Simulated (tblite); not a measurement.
**Run report: C3H7NSSi2, geometry relaxation (part 1 of 2)**

System: C3H7NSSi2.
Method: GFN2-xTB geometry optimisation, gas phase (tblite 0.8.0).

It belongs to a series of runs on one base structure; here: constitutional isomer.

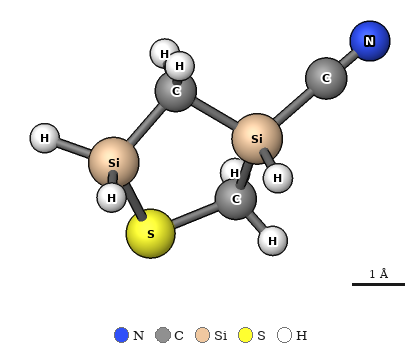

Fig. 1: The input geometry (ball-and-stick view, seen at a tilt).

### Input file
```
{"job": {"kind": "relax", "xc": "GFN2-xTB", "basis": "xTB"}, "charge": 0, "multiplicity": 1}
N      3.753200    -0.315200    -0.424300
C      2.633100    -0.252700    -0.087200
Si     0.849300    -0.169000     0.460300
C     -0.040600     1.293000    -0.358200
Si    -1.806400     0.827100    -0.022700
S     -1.869600    -1.326000    -0.035200
C     -0.082600    -1.712000    -0.034400
H      0.766200     0.020100     1.938900
H      0.249000     2.237800     0.100300
H      0.175000     1.318000    -1.416600
H     -2.230900     1.297300     1.308300
H     -2.704500     1.356400    -1.081900
H      0.194000    -2.034500    -1.028000
H      0.114000    -2.540700     0.658300
```

The first line tells a small driver script what to run in tblite; the rest is the geometry in Å.

Command:
```bash
OMP_NUM_THREADS=1 python <driver script> task.json out
```

### Output
```
step      E/eV     max force
  0    -532.44730    3.115
  1    -532.26762   10.187
  2    -532.56173    0.497
  3    -532.57253    0.297
  4    -532.58478    0.332
  5    -532.59090    0.388
  6    -532.60028    0.257
  7    -532.60489    0.174
  8    -532.60889    0.160
  9    -532.61260    0.185
 10    -532.61685    0.199
 11    -532.62051    0.168
 12    -532.62334    0.132
 13    -532.62546    0.122
 14    -532.62725    0.127
 15    -532.62877    0.102
 16    -532.62986    0.077
 17    -532.63061    0.065
 18    -532.63121    0.063
 19    -532.63174    0.059
 20    -532.63215    0.046
 21    -532.63244    0.037
 22    -532.63268    0.052
 23    -532.63296    0.061
 24    -532.63333    0.052
 25    -532.63378    0.060
 26    -532.63424    0.055
 27    -532.63468    0.054
 28    -532.63517    0.070
 29    -532.63579    0.079
 30    -532.63655    0.080
 31    -532.63727    0.078
 32    -532.63788    0.060
 33    -532.63845    0.066
 34    -532.63901    0.075
 35    -532.63964    0.098
 36    -532.64041    0.103
 37    -532.64126    0.095
 38    -532.64205    0.096
 39    -532.64266    0.060
 40    -532.64318    0.080
 41    -532.64381    0.077
 42    -532.64468    0.111
 43    -532.64562    0.119
 44    -532.64638    0.075
 45    -532.64698    0.075
 46    -532.64754    0.065
 47    -532.64808    0.087
 48    -532.64857    0.072
 49    -532.64901    0.058
 50    -532.64937    0.049
 51    -532.64969    0.050
 52    -532.65027    0.070
 53    -532.65091    0.064
 54    -532.65132    0.049
 55    -532.65156    0.045
 56    -532.65178    0.051
 57    -532.65197    0.049
 58    -532.65217    0.034
 59    -532.65236    0.025
 60    -532.65257    0.035
 61    -532.65271    0.041
 62    -532.65298    0.033
 63    -532.65321    0.045
 64    -532.65341    0.046
 65    -532.65365    0.050
 66    -532.65392    0.066
 67    -532.65449    0.082
 68    -532.65503    0.079
 69    -532.65552    0.067
 70    -532.65568    0.045
 71    -532.65582    0.036
 72    -532.65591    0.024
 73    -532.65599    0.030
 74    -532.65608    0.025
 75    -532.65614    0.020
 76    -532.65619    0.021
 77    -532.65623    0.021
 78    -532.65627    0.023
 79    -532.65633    0.019
 80    -532.65638    0.017
 81    -532.65644    0.017
 82    -532.65651    0.016
 83    -532.65658    0.020
 84    -532.65664    0.018
 85    -532.65667    0.013
 86    -532.65669    0.020
 87    -532.65671    0.018
 88    -532.65673    0.020
 89    -532.65676    0.026
 90    -532.65679    0.025
 91    -532.65681    0.018
 92    -532.65682    0.006
```

### Trajectory as extended XYZ (Å, eV, eV/Å), 16 of the 93 frames kept, from step=0 to step=92
```
14
Properties=species:S:1:pos:R:3:forces:R:3 step=0 energy=-532.44730
N     3.7532   -0.3152   -0.4243   -2.9760   0.2020   0.8960
C     2.6331   -0.2527   -0.0872    2.8770  -0.2820  -0.8600
Si    0.8493   -0.1690    0.4603    0.7350   0.7530   0.8140
C    -0.0406    1.2930   -0.3582    0.8240  -0.2370   0.2710
Si   -1.8064    0.8271   -0.0227   -1.5210   0.3330  -0.1330
S    -1.8696   -1.3260   -0.0352   -0.1530   0.0040  -0.0040
C    -0.0826   -1.7120   -0.0344    0.1120  -0.3100   0.1720
H     0.7662    0.0201    1.9389    0.1750  -0.1310  -0.3640
H     0.2490    2.2378    0.1003   -0.0870  -0.0850  -0.2180
H     0.1750    1.3180   -1.4166    0.0320   0.1960  -0.2100
H    -2.2309    1.2973    1.3083    0.0770  -0.1240  -0.2020
H    -2.7045    1.3564   -1.0819    0.2390  -0.2780   0.3400
H     0.1940   -2.0345   -1.0280   -0.0550  -0.2200  -0.2800
H     0.1140   -2.5407    0.6583   -0.2790   0.1780  -0.2230
14
Properties=species:S:1:pos:R:3:forces:R:3 step=6 energy=-532.60028
N     3.7446   -0.3105   -0.4251    0.2390  -0.0220  -0.0910
C     2.6550   -0.2711   -0.0825   -0.0010  -0.0020   0.0590
Si    0.9013   -0.1421    0.5044   -0.1510  -0.0580  -0.0590
C    -0.0290    1.2645   -0.3456   -0.0180   0.1120  -0.0110
Si   -1.8574    0.8385   -0.0322    0.0420   0.0310  -0.0420
S    -1.8673   -1.3140   -0.0352    0.0720   0.0290  -0.0170
C    -0.0592   -1.6895   -0.0385   -0.1620  -0.0980  -0.0050
H     0.8055    0.0071    1.9527    0.1700  -0.0260   0.1520
H     0.2346    2.2325    0.0720   -0.0670   0.0220   0.0420
H     0.1792    1.3343   -1.4125    0.0010  -0.1210   0.0090
H    -2.2371    1.2903    1.3043   -0.0530  -0.0010  -0.0240
H    -2.7226    1.3403   -1.0868   -0.0670  -0.0440  -0.0160
H     0.1807   -2.0499   -1.0390    0.0300   0.1020   0.0150
H     0.0710   -2.5311    0.6417   -0.0350   0.0760  -0.0110
14
Properties=species:S:1:pos:R:3:forces:R:3 step=12 energy=-532.62334
N     3.7682   -0.3162   -0.4374   -0.0160  -0.0190   0.0270
C     2.6849   -0.2797   -0.0688   -0.1280   0.0250  -0.0230
Si    0.9139   -0.1453    0.5204    0.0020   0.0380  -0.0330
C    -0.0315    1.2675   -0.3348   -0.0030  -0.0400   0.0480
Si   -1.8686    0.8541   -0.0494    0.0450  -0.0690   0.0100
S    -1.8771   -1.2962   -0.0479   -0.0060  -0.0250  -0.0450
C    -0.0776   -1.6772   -0.0415    0.0580   0.0550   0.0590
H     0.9020   -0.0168    1.9847    0.0680  -0.0250  -0.0750
H     0.2061    2.2482    0.0731    0.0330  -0.0710  -0.0580
H     0.1848    1.2976   -1.4048    0.0180   0.0110   0.1060
H    -2.2647    1.2882    1.2870   -0.0460   0.0460  -0.0050
H    -2.7623    1.3142   -1.0989   -0.0110   0.0150  -0.0310
H     0.1846   -2.0205   -1.0440   -0.0290   0.0440   0.0750
H     0.0366   -2.5185    0.6400    0.0140   0.0160  -0.0540
14
Properties=species:S:1:pos:R:3:forces:R:3 step=18 energy=-532.63121
N     3.7648   -0.3252   -0.4316   -0.0300  -0.0050   0.0030
C     2.6759   -0.2755   -0.0814   -0.0100  -0.0070  -0.0430
Si    0.9152   -0.1410    0.5249    0.0320   0.0090   0.0400
C    -0.0381    1.2623   -0.3206    0.0070   0.0010  -0.0060
Si   -1.8764    0.8485   -0.0536   -0.0060   0.0050   0.0100
S    -1.8811   -1.2988   -0.0647   -0.0610   0.0000   0.0140
C    -0.0827   -1.6634   -0.0311    0.0460  -0.0150  -0.0120
H     0.9630   -0.0324    1.9844    0.0110   0.0050   0.0330
H     0.2076    2.2453    0.0693    0.0010   0.0090   0.0290
H     0.1930    1.2815   -1.3852   -0.0160   0.0090  -0.0250
H    -2.2900    1.3006    1.2721   -0.0280   0.0140   0.0040
H    -2.7700    1.3054   -1.1061    0.0180   0.0120  -0.0350
H     0.1847   -1.9937   -1.0332    0.0250  -0.0140  -0.0400
H     0.0334   -2.5139    0.6346    0.0130  -0.0220   0.0280
14
Properties=species:S:1:pos:R:3:forces:R:3 step=25 energy=-532.63378
N     3.7546   -0.3330   -0.4398   -0.0150  -0.0040  -0.0360
C     2.6626   -0.2781   -0.1005    0.0500  -0.0090   0.0110
Si    0.9153   -0.1408    0.5358    0.0120  -0.0090   0.0090
C    -0.0378    1.2606   -0.3115   -0.0580   0.0140   0.0080
Si   -1.8788    0.8509   -0.0545   -0.0560  -0.0100   0.0060
S    -1.8805   -1.2997   -0.0590    0.0150   0.0170   0.0090
C    -0.0771   -1.6643   -0.0297   -0.0130   0.0020   0.0050
H     0.9887   -0.0340    1.9965   -0.0120   0.0010  -0.0200
H     0.2046    2.2429    0.0809    0.0140   0.0270   0.0190
H     0.1847    1.2826   -1.3783    0.0270   0.0040   0.0050
H    -2.3166    1.3116    1.2635   -0.0020  -0.0120  -0.0470
H    -2.7545    1.3080   -1.1265    0.0450  -0.0130   0.0150
H     0.1949   -1.9905   -1.0334   -0.0100   0.0070   0.0030
H     0.0391   -2.5167    0.6342    0.0020  -0.0150   0.0130
14
Properties=species:S:1:pos:R:3:forces:R:3 step=31 energy=-532.63727
N     3.7370   -0.3515   -0.4967   -0.0020  -0.0090  -0.0110
C     2.6596   -0.2896   -0.1145    0.0110   0.0200  -0.0320
Si    0.9214   -0.1378    0.5466    0.0030  -0.0240   0.0060
C    -0.0490    1.2657   -0.2821    0.0770  -0.0130   0.0030
Si   -1.8911    0.8484   -0.0591    0.0400   0.0100  -0.0200
S    -1.8738   -1.2986   -0.0354    0.0160  -0.0660   0.0010
C    -0.0679   -1.6649   -0.0188   -0.0450   0.0160   0.0030
H     1.0202   -0.0352    2.0039   -0.0220   0.0000   0.0180
H     0.1947    2.2470    0.1150   -0.0180  -0.0070   0.0130
H     0.1813    1.2910   -1.3477    0.0240   0.0320   0.0010
H    -2.3773    1.3254    1.2306   -0.0230   0.0010   0.0220
H    -2.7064    1.3079   -1.1734   -0.0300  -0.0190  -0.0220
H     0.2028   -1.9821   -1.0266   -0.0370   0.0150   0.0180
H     0.0477   -2.5260    0.6360    0.0070   0.0440   0.0000
14
Properties=species:S:1:pos:R:3:forces:R:3 step=37 energy=-532.64126
N     3.7219   -0.3728   -0.5611   -0.0290   0.0140   0.0090
C     2.6594   -0.2923   -0.1419   -0.0200  -0.0200  -0.0060
Si    0.9340   -0.1431    0.5603   -0.0230   0.0850  -0.0350
C    -0.0403    1.2673   -0.2554   -0.0220   0.0210  -0.0110
Si   -1.8897    0.8430   -0.0704    0.0290  -0.0040  -0.0170
S    -1.8738   -1.3075   -0.0092   -0.0370   0.0530   0.0250
C    -0.0716   -1.6579   -0.0058    0.0530  -0.0170   0.0050
H     1.0318   -0.0374    2.0174    0.0130  -0.0160   0.0060
H     0.1814    2.2473    0.1597    0.0090  -0.0430   0.0240
H     0.2010    1.3194   -1.3185    0.0230   0.0090   0.0320
H    -2.4376    1.3304    1.1935    0.0280  -0.0130  -0.0250
H    -2.6685    1.2899   -1.2188   -0.0120  -0.0340   0.0020
H     0.1896   -1.9685   -1.0166    0.0040  -0.0120  -0.0230
H     0.0616   -2.5182    0.6447   -0.0160  -0.0230   0.0140
14
Properties=species:S:1:pos:R:3:forces:R:3 step=43 energy=-532.64562
N     3.6754   -0.4004   -0.6608    0.0090   0.0060   0.0000
C     2.6357   -0.3062   -0.1907   -0.0100   0.0170   0.0160
Si    0.9414   -0.1326    0.5758    0.0100  -0.1140   0.0340
C    -0.0364    1.2827   -0.2137   -0.0110   0.0030   0.0150
Si   -1.8847    0.8394   -0.1008   -0.0580  -0.0330  -0.0030
S    -1.8668   -1.3036    0.0539   -0.0070   0.0120   0.0030
C    -0.0631   -1.6519    0.0161   -0.0310  -0.0100  -0.0030
H     1.0685   -0.0503    2.0328    0.0220   0.0000  -0.0250
H     0.1648    2.2398    0.2561    0.0030   0.0580  -0.0060
H     0.2430    1.3765   -1.2627    0.0030   0.0610  -0.0150
H    -2.5193    1.3374    1.1150    0.0440   0.0370  -0.0020
H    -2.6103    1.2394   -1.2997   -0.0100  -0.0160  -0.0220
H     0.1756   -1.9542   -1.0037    0.0170  -0.0110   0.0200
H     0.0756   -2.5164    0.6603    0.0190  -0.0090  -0.0130
14
Properties=species:S:1:pos:R:3:forces:R:3 step=49 energy=-532.64901
N     3.6509   -0.4064   -0.7029   -0.0180   0.0140   0.0180
C     2.6215   -0.3097   -0.2105    0.0380  -0.0010  -0.0180
Si    0.9398   -0.1408    0.5827    0.0080   0.0290  -0.0140
C    -0.0352    1.2931   -0.1907    0.0020   0.0110  -0.0170
Si   -1.8870    0.8353   -0.1237    0.0210   0.0140   0.0070
S    -1.8706   -1.3031    0.0880    0.0300  -0.0260  -0.0180
C    -0.0682   -1.6568    0.0269   -0.0030   0.0040   0.0060
H     1.1000   -0.0622    2.0352    0.0010  -0.0030   0.0020
H     0.1551    2.2434    0.3029   -0.0360  -0.0340   0.0300
H     0.2680    1.4292   -1.2297   -0.0220  -0.0170   0.0030
H    -2.5336    1.3569    1.0755    0.0110   0.0360  -0.0140
H    -2.5955    1.1981   -1.3469    0.0220  -0.0130   0.0150
H     0.1709   -1.9538   -0.9943   -0.0360  -0.0090   0.0030
H     0.0832   -2.5236    0.6654   -0.0180  -0.0050  -0.0030
```

Time and hardware: the GFN2-xTB geometry optimisation behind this (14 atoms in its input) took 0.61 s (wall time) on one thread of Arm Neoverse V2, with a peak memory of 0.18 GiB. The host was shared with other jobs, which can slow a run.
